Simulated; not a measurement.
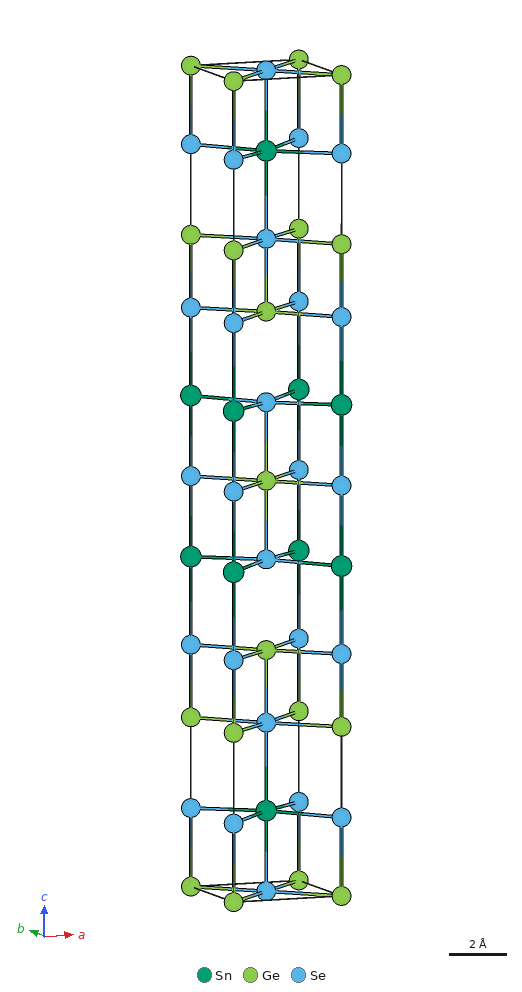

Drawn in the ball-and-stick manner and seen slightly off an axis. The edges of the conventional unit cell are marked.

Sn2Ge3Se5, space group I4/mmm (No. 139), a = 4.136 Å, b = 4.136 Å, c = 29.560 Å, α = 90.00°, β = 90.00°, γ = 90.00°. The starting point was a structure type filled with these elements by a generator (whether the compound takes this form wasn't checked). Earlier steps of the study, as a rule a relaxation of our own, may have changed the cell and positions, so they can lie some per cent off the listed ones. A calculation with the program used it as input.

This one geometry was computed with an electronic-structure code (DFT, plane waves, PAW) at three levels of theory: PBE, PBEsol and r2SCAN.

> Which level gives the highest pressure at this volume, and what does that say about its equilibrium volume?

Highest: PBE (0.0 GPa), which points to the largest equilibrium volume. Lowest, with the smallest volume: PBEsol (-2.9 GPa). Levels within 0.5 GPa of each other can't be told apart.

> How does the band gap change with the level of theory?

All levels give a metal, though semilocal functionals underestimate gaps and can close a small one.

> Collect the results in a table.

| level | cutoff (eV) | k-mesh of the run's cell | gap (eV) | pressure (GPa) |
| --- | --- | --- | --- | --- |
| PBE | 420 | 12×12×12 | metal | 0.0 |
| PBEsol | 420 | 12×12×12 | metal | -2.9 |
| r2SCAN | 500 | 12×12×12 | metal | -1.2 |

Gaps are taken on the k-mesh, the band path or extra points of each run.

Wall times with 10 atoms in the input: PBE single point, 6.1 min; PBEsol single point, 6.3 min; r2SCAN single point, 11 min. They ran on 4 threads of Intel Xeon at 2.5 GHz (Skylake/Cascade Lake). Launch command: `dft run input.yaml --threads 4 --pin off --max-ram 8192MiB --backend cpu --events-out ev --progress --plain --runs-dir out`. Each time covers all that its run computed. The hosts were shared with other jobs. The program was a development build.
